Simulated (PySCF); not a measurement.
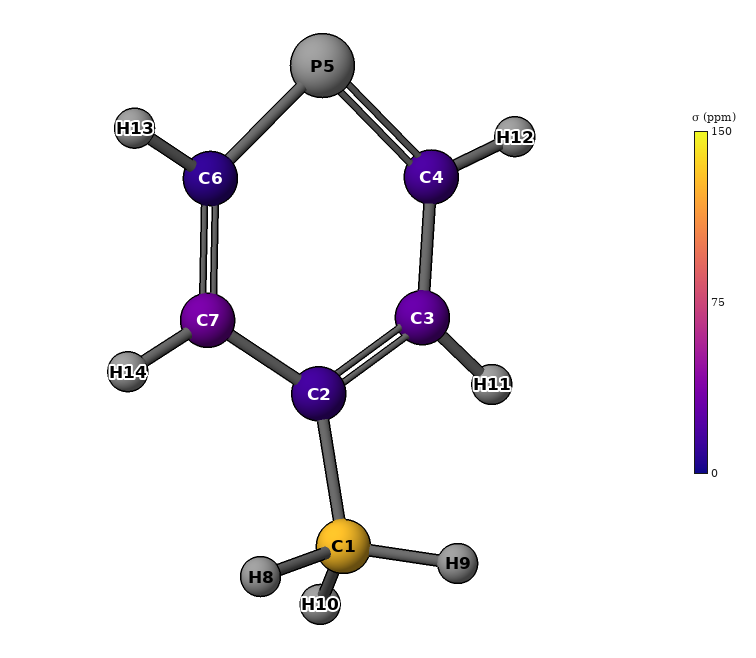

Atoms are coloured by their isotropic NMR shieldings (C only, the others grey). Geometry: a distorted geometry made from a computed GFN2-xTB structure, not a minimum. Level of theory: GIAO PBE0/pcSseg-1 NMR shielding, non-relativistic, gas phase (PySCF 2.14.0).

Give the isotropic NMR shieldings of the C atoms atom by atom.

```csv
atom,σ (ppm)
C1,129.8
C2,16.4
C3,29.0
C4,19.2
C6,10.4
C7,36.0
```

Time and hardware: the PBE0/pcSseg-1 NMR shielding run behind this (14 atoms in its input) took 17 s of wall time on one thread of Arm Neoverse V2, with a peak memory of 0.72 GiB. The host was shared, so the time is rough.
